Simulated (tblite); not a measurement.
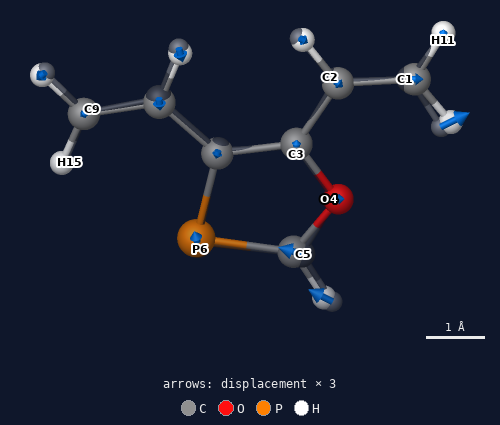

A relaxation of C7H7OP. The starting structure is drawn faded, the final one solid; blue arrows show the displacements, 3 times their true length. The two geometries are superimposed by the best rigid fit.

A ball-and-stick model, seen from a free direction.

Theory: GFN2-xTB geometry optimisation, gas phase (tblite). 

**What did the optimiser do to the structure, and how much energy did it gain?**

An H atom moves most after the best rigid fit: 0.19 Å. Largest moves by element: H 0.19 Å, C 0.14 Å, P 0.08 Å, O 0.06 Å. Near-neighbour distances that change, for instance: C–P 1.907 → 1.784 Å, C–P 1.819 → 1.707 Å, C–O 1.261 → 1.334 Å, C–O 1.290 → 1.345 Å. Among the angles between lasting bonds that change: C–O–C 121.1° → 111.9°, O–C–H 124.0° → 115.1°, C–C–C 121.9° → 128.4°. Over 32 geometry steps the energy falls by 85.3 kJ/mol.

Time and hardware: the GFN2-xTB geometry optimisation behind this (16 atoms in its input) took 0.22 s (wall time) on one thread of Arm Neoverse V1, with a peak memory of 0.18 GiB. The host was shared with other jobs.
